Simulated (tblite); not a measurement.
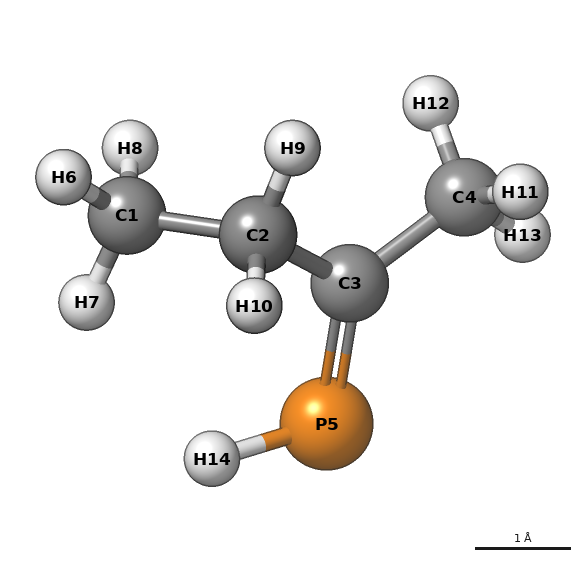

Orthographic view with a scale bar. Geometry: a distorted geometry made from a computed force field or distance geometry start structure, not a minimum.

Give an XYZ file in the frame of the picture: x to the right, y up, z towards the viewer, origin at the mean of the atomic positions.

```xyz
14
C4H9P
C   -1.71   0.31   0.23
C   -0.32   0.10   0.80
C    0.65  -0.41  -0.27
C    1.86   0.50  -0.52
P    0.40  -1.90  -1.15
H   -2.38   0.71   1.01
H   -2.14  -0.61  -0.14
H   -1.68   1.02  -0.59
H    0.04   1.02   1.24
H   -0.36  -0.65   1.62
H    2.46   0.56   0.39
H    1.51   1.50  -0.78
H    2.48   0.11  -1.31
H   -0.81  -2.27  -0.53
```
